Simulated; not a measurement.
**Run report: CH6B2FGa, molecular dynamics (part 2 of 2)**

The same run, continued: CH6B2FGa, SMILES C[B]([GaH2])BF; RKS BLYP-d3bjatm/def2-SVP. The geometry comes from this level: PBE0-D4/def2-TZVP.

Geometry of the input (Å):
```
C  -1.4004  0.5394  -0.5113
B  -0.0626  0.0423  0.1347
Ga 1.2732  -1.1060  -0.9931
B  0.4066  0.3706  1.6981
F  1.1498  1.4262  2.0325
H  -2.2194  0.6923  0.1957
H  -1.1294  1.5479  -0.8703
H  -1.7695  -0.0052  -1.3819
H  2.3260  -0.4331  -1.9550
H  1.2765  -2.6818  -0.9507
H  0.1492  -0.3926  2.6014
```

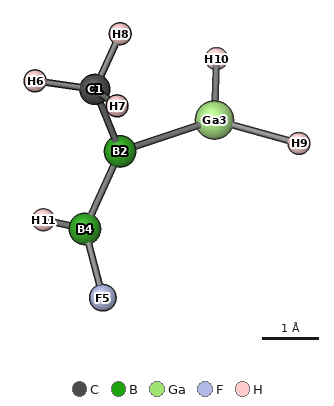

*The geometry at step 20 of the log (ball-and-stick view, seen at a tilt; atoms are numbered from 1 in the order of the input).*

**Trajectory as extended XYZ, continued**
```
11
Properties=species:S:1:pos:R:3:forces:R:3 step=8 time_fs=4.0 energy=-57571.68387 temperature=495.1
C    -1.3935    0.4866   -0.5285   -0.0203   1.3366  -0.0787
B    -0.0495    0.0518    0.1817   -0.6740  -0.0774  -1.9100
Ga    1.2668   -1.0962   -0.9883    0.3140   0.0359  -0.1768
B     0.3940    0.3887    1.6575    0.7858  -0.0122   1.5634
F     1.1642    1.4223    2.0512   -0.1048  -0.0354   0.1974
H    -2.2757    0.5540    0.1739    0.4597   0.1957  -0.4544
H    -1.1588    1.5568   -0.9551   -0.2986  -1.1147   0.8689
H    -1.6915   -0.0383   -1.4373   -0.2339  -0.5144  -0.3547
H     2.4122   -0.4532   -1.9266   -0.1923   0.0273   0.1427
H     1.2044   -2.6745   -1.1413   -0.0712  -0.1085   0.0782
H     0.1267   -0.4930    2.4870    0.0356   0.2670   0.1239
11
Properties=species:S:1:pos:R:3:forces:R:3 step=10 time_fs=5.0 energy=-57571.64686 temperature=470.6
C    -1.3916    0.4740   -0.5334   -0.1267   0.8108  -0.6443
B    -0.0468    0.0551    0.1893   -0.8092  -0.1339  -2.2595
Ga    1.2654   -1.0936   -0.9872    0.3909  -0.1050  -0.2514
B     0.3944    0.3927    1.6497    0.9235  -0.0351   2.0147
F     1.1682    1.4231    2.0556   -0.2035  -0.1769   0.2006
H    -2.2780    0.5146    0.1608    0.3937   0.2382  -0.4091
H    -1.1726    1.5391   -0.9592   -0.2857  -0.9728   0.8296
H    -1.6778   -0.0688   -1.4614   -0.0543  -0.1817   0.2133
H     2.4299   -0.4618   -1.9223   -0.2568   0.0247   0.1941
H     1.1847   -2.6792   -1.1843   -0.0851   0.0416   0.1169
H     0.1191   -0.5207    2.4662    0.1131   0.4901  -0.0049
11
Properties=species:S:1:pos:R:3:forces:R:3 step=12 time_fs=6.0 energy=-57571.60640 temperature=454.6
C    -1.3897    0.4624   -0.5375   -0.2771   0.0759  -1.0601
B    -0.0452    0.0593    0.1947   -0.9029  -0.1962  -2.4834
Ga    1.2644   -1.0920   -0.9863    0.4586  -0.2517  -0.3288
B     0.3958    0.3972    1.6435    1.0523  -0.0491   2.3280
F     1.1723    1.4245    2.0603   -0.2863  -0.2922   0.2043
H    -2.2836    0.4776    0.1440    0.3507   0.2565  -0.3533
H    -1.1895    1.5117   -0.9563   -0.2212  -0.5563   0.6670
H    -1.6604   -0.1000   -1.4845    0.0715   0.1232   0.7042
H     2.4495   -0.4688   -1.9146   -0.3202   0.0150   0.2411
H     1.1646   -2.6862   -1.2256   -0.0908   0.2130   0.1627
H     0.1180   -0.5463    2.4448    0.1655   0.6619  -0.0817
11
Properties=species:S:1:pos:R:3:forces:R:3 step=13 time_fs=6.5 energy=-57571.58592 temperature=438.7
C    -1.3892    0.4565   -0.5395   -0.3102  -0.2913  -1.2291
B    -0.0448    0.0617    0.1960   -0.9285  -0.2164  -2.5308
Ga    1.2640   -1.0912   -0.9860    0.4876  -0.3116  -0.3649
B     0.3965    0.3995    1.6412    1.1212  -0.0346   2.4129
F     1.1748    1.4256    2.0629   -0.3345  -0.3556   0.1992
H    -2.2862    0.4600    0.1328    0.2898   0.2572  -0.2819
H    -1.2004    1.4971   -0.9542   -0.1746  -0.2997   0.5633
H    -1.6510   -0.1146   -1.4942    0.1086   0.2371   0.8781
H     2.4594   -0.4714   -1.9093   -0.3477   0.0090   0.2602
H     1.1544   -2.6889   -1.2451   -0.0912   0.2869   0.1851
H     0.1195   -0.5572    2.4335    0.1795   0.7190  -0.0921
11
Properties=species:S:1:pos:R:3:forces:R:3 step=15 time_fs=7.5 energy=-57571.55565 temperature=412.2
C    -1.3885    0.4451   -0.5451   -0.2458  -0.9681  -1.3544
B    -0.0446    0.0670    0.1958   -0.9241  -0.2366  -2.5074
Ga    1.2637   -1.0894   -0.9861    0.5168  -0.4298  -0.4236
B     0.3985    0.4045    1.6375    1.2283   0.0299   2.4302
F     1.1807    1.4281    2.0688   -0.4265  -0.4795   0.1821
H    -2.2878    0.4230    0.1073    0.0806   0.2749  -0.0628
H    -1.2210    1.4671   -0.9521   -0.0902   0.2937   0.3302
H    -1.6330   -0.1396   -1.5029    0.1288   0.3175   0.9563
H     2.4733   -0.4740   -1.8999   -0.3731   0.0061   0.2776
H     1.1383   -2.6935   -1.2809   -0.0882   0.4217   0.2307
H     0.1224   -0.5730    2.4093    0.1935   0.7702  -0.0589
11
Properties=species:S:1:pos:R:3:forces:R:3 step=17 time_fs=8.5 energy=-57571.54709 temperature=431.4
C    -1.3888    0.4332   -0.5521   -0.0446  -1.4100  -1.2675
B    -0.0462    0.0720    0.1919   -0.8271  -0.2168  -2.3019
Ga    1.2632   -1.0870   -0.9874    0.4906  -0.5273  -0.4442
B     0.4020    0.4092    1.6351    1.2589   0.1032   2.2578
F     1.1872    1.4306    2.0752   -0.4995  -0.5876   0.1605
H    -2.2867    0.3900    0.0823   -0.1899   0.2717   0.1826
H    -1.2387    1.4420   -0.9492   -0.0313   0.8206   0.1076
H    -1.6104   -0.1602   -1.5007    0.0613   0.2549   0.7629
H     2.4792   -0.4767   -1.8890   -0.3406   0.0252   0.2550
H     1.1212   -2.6934   -1.3130   -0.0809   0.5055   0.2684
H     0.1242   -0.5821    2.3853    0.2031   0.7606   0.0188
11
Properties=species:S:1:pos:R:3:forces:R:3 step=18 time_fs=9.0 energy=-57571.55039 temperature=462.8
C    -1.3886    0.4263   -0.5561    0.0994  -1.5028  -1.1910
B    -0.0473    0.0739    0.1889   -0.7437  -0.1941  -2.1284
Ga    1.2630   -1.0860   -0.9882    0.4484  -0.5610  -0.4348
B     0.4046    0.4112    1.6348    1.2330   0.1183   2.1012
F     1.1901    1.4316    2.0785   -0.5180  -0.6231   0.1571
H    -2.2852    0.3747    0.0681   -0.3589   0.2581   0.3301
H    -1.2469    1.4318   -0.9471   -0.0097   1.0210   0.0157
H    -1.5977   -0.1687   -1.4972    0.0096   0.1732   0.5790
H     2.4793   -0.4768   -1.8803   -0.2939   0.0446   0.2229
H     1.1106   -2.6900   -1.3300   -0.0751   0.5195   0.2826
H     0.1258   -0.5862    2.3737    0.2087   0.7462   0.0656
11
Properties=species:S:1:pos:R:3:forces:R:3 step=20 time_fs=10.0 energy=-57571.56868 temperature=484.1
C    -1.3876    0.4122   -0.5648    0.2545  -1.3935  -0.8229
B    -0.0510    0.0788    0.1812   -0.5044  -0.1398  -1.6765
Ga    1.2629   -1.0837   -0.9899    0.3602  -0.5807  -0.4010
B     0.4126    0.4143    1.6354    1.0951   0.1463   1.6344
F     1.1953    1.4332    2.0848   -0.4990  -0.6380   0.1725
H    -2.2869    0.3460    0.0399   -0.5746   0.2240   0.5584
H    -1.2661    1.4171   -0.9414    0.0194   1.2732  -0.1186
H    -1.5749   -0.1814   -1.4837   -0.1041  -0.1192  -0.0038
H     2.4822   -0.4749   -1.8585   -0.1988   0.0747   0.1566
H     1.0857   -2.6786   -1.3594   -0.0588   0.5054   0.2943
H     0.1328   -0.5896    2.3503    0.2105   0.6475   0.2067
11
Properties=species:S:1:pos:R:3:forces:R:3 step=22 time_fs=11.0 energy=-57571.58361 temperature=488.0
C    -1.3856    0.3975   -0.5730    0.1154  -0.8810  -0.2800
B    -0.0558    0.0837    0.1724   -0.1901  -0.0791  -1.1693
Ga    1.2631   -1.0815   -0.9919    0.2612  -0.5858  -0.3493
B     0.4235    0.4169    1.6367    0.8673   0.1909   1.0287
F     1.1994    1.4339    2.0912   -0.4125  -0.5818   0.2171
H    -2.2966    0.3187    0.0153   -0.5162   0.2107   0.6118
H    -1.2857    1.4106   -0.9383    0.0163   1.2115  -0.1300
H    -1.5575   -0.1897   -1.4689   -0.2055  -0.5137  -0.7218
H     2.4879   -0.4764   -1.8336   -0.0904   0.1119   0.0829
H     1.0617   -2.6646   -1.3850   -0.0458   0.4654   0.2953
H     0.1404   -0.5870    2.3243    0.2002   0.4510   0.4146
11
Properties=species:S:1:pos:R:3:forces:R:3 step=23 time_fs=11.5 energy=-57571.58867 temperature=466.4
C    -1.3843    0.3901   -0.5773   -0.0356  -0.4722   0.0153
B    -0.0582    0.0862    0.1681   -0.0216  -0.0451  -0.9093
Ga    1.2632   -1.0805   -0.9928    0.2048  -0.5765  -0.3072
B     0.4292    0.4191    1.6382    0.7230   0.1815   0.6967
F     1.2009    1.4343    2.0942   -0.3420  -0.5163   0.2566
H    -2.3028    0.3057    0.0060   -0.3986   0.2141   0.5729
H    -1.2943    1.4119   -0.9373   -0.0002   1.0147  -0.0861
H    -1.5497   -0.1949   -1.4619   -0.2545  -0.7088  -1.0863
H     2.4916   -0.4787   -1.8188   -0.0259   0.1352   0.0391
H     1.0491   -2.6560   -1.3956   -0.0418   0.4277   0.2883
H     0.1451   -0.5847    2.3124    0.1923   0.3457   0.5202
11
Properties=species:S:1:pos:R:3:forces:R:3 step=25 time_fs=12.5 energy=-57571.60342 temperature=478.7
C    -1.3821    0.3744   -0.5857   -0.4341   0.3536   0.2927
B    -0.0614    0.0915    0.1597    0.2732   0.0154  -0.4217
Ga    1.2632   -1.0789   -0.9943    0.1027  -0.4683  -0.1988
B     0.4399    0.4239    1.6422    0.4288   0.1632   0.0508
F     1.2038    1.4349    2.1002   -0.1878  -0.3606   0.3453
H    -2.3172    0.2854   -0.0071   -0.0695   0.2056   0.4034
H    -1.3085    1.4221   -0.9346   -0.0361   0.3700   0.0453
H    -1.5341   -0.2129   -1.4590   -0.3125  -0.8446  -1.4385
H     2.4989   -0.4816   -1.7864    0.1106   0.1818  -0.0496
H     1.0233   -2.6296   -1.4140   -0.0476   0.2613   0.2475
H     0.1521   -0.5770    2.2930    0.1723   0.1227   0.7237
11
Properties=species:S:1:pos:R:3:forces:R:3 step=27 time_fs=13.5 energy=-57571.61867 temperature=494.6
C    -1.3802    0.3581   -0.5933   -1.0199   0.7536   0.0575
B    -0.0637    0.0969    0.1507    0.5287   0.0557   0.0190
Ga    1.2634   -1.0772   -0.9958    0.0054  -0.3025  -0.0733
B     0.4495    0.4287    1.6454    0.1650   0.1211  -0.4654
F     1.2064    1.4348    2.1069   -0.0416  -0.1946   0.4117
H    -2.3338    0.2693   -0.0114    0.3743   0.1959   0.1251
H    -1.3190    1.4334   -0.9322   -0.0636  -0.2886   0.1431
H    -1.5228   -0.2434   -1.4715   -0.2889  -0.5380  -1.1243
H     2.5055   -0.4838   -1.7531    0.2608   0.2303  -0.1395
H     0.9953   -2.5973   -1.4307   -0.0678   0.0346   0.1846
H     0.1622   -0.5684    2.2819    0.1475  -0.0674   0.8616
11
Properties=species:S:1:pos:R:3:forces:R:3 step=28 time_fs=14.0 energy=-57571.61923 temperature=479.7
C    -1.3791    0.3504   -0.5961   -1.2813   0.7811  -0.2441
B    -0.0648    0.0998    0.1457    0.6719   0.0649   0.2448
Ga    1.2632   -1.0763   -0.9964   -0.0227  -0.1905  -0.0155
B     0.4545    0.4309    1.6466    0.0360   0.0859  -0.6680
F     1.2081    1.4350    2.1105    0.0206  -0.1254   0.4319
H    -2.3390    0.2621   -0.0124    0.5210   0.1820   0.0256
H    -1.3239    1.4377   -0.9296   -0.0695  -0.5454   0.1613
H    -1.5182   -0.2613   -1.4817   -0.2584  -0.2711  -0.8003
H     2.5087   -0.4832   -1.7379    0.3225   0.2462  -0.1737
H     0.9814   -2.5796   -1.4381   -0.0840  -0.1003   0.1443
H     0.1672   -0.5647    2.2796    0.1439  -0.1274   0.8937
11
Properties=species:S:1:pos:R:3:forces:R:3 step=30 time_fs=15.0 energy=-57571.59734 temperature=447.9
C    -1.3777    0.3362   -0.6014   -1.6647   0.7082  -0.8850
B    -0.0669    0.1060    0.1364    0.9304   0.0753   0.6627
Ga    1.2627   -1.0746   -0.9975   -0.0634   0.0088   0.0857
B     0.4645    0.4351    1.6491   -0.2367  -0.0691  -0.9883
F     1.2114    1.4353    2.1173    0.1424   0.0089   0.4771
H    -2.3452    0.2487   -0.0161    0.6841   0.1391  -0.0968
H    -1.3349    1.4429   -0.9231   -0.0645  -0.9210   0.1574
H    -1.5092   -0.2963   -1.5054   -0.2047   0.2639  -0.1356
H     2.5154   -0.4798   -1.7080    0.4242   0.2598  -0.2293
H     0.9496   -2.5486   -1.4497   -0.1102  -0.3259   0.0654
H     0.1772   -0.5628    2.2777    0.1632  -0.1480   0.8866
```

**Key numbers**

```tsv
quantity	value
outcome	finished
mean temperature over the second half	464 K
trajectory	30 steps, 15 fs
ensemble	nvt_langevin
temperature in the input	700 K
time step	0.5 fs
potential energy (last step)	−57571.5977 eV
mean-field energy (last step)	−57571.1696 eV
dispersion energy (last step)	−0.4281 eV
SCF solution under orbital rotations (last step)	stable
largest force (length of the vector) (last step)	2.014 eV/Å
dipole moment (last step)	1.65 D
hardware	4 threads of Arm Neoverse V2, 23 GiB of memory available, shared host
wall time	36 s (CPU time 2.3 min)
peak memory	0.46 GiB
```

**Remarks**

So short a trajectory is not equilibrated. The logged temperature at the start can lie below the typed one, since it is counted over all degrees of freedom. The mean temperature stays far from the 700 K of the thermostat over the second half: the run isn't equilibrated.
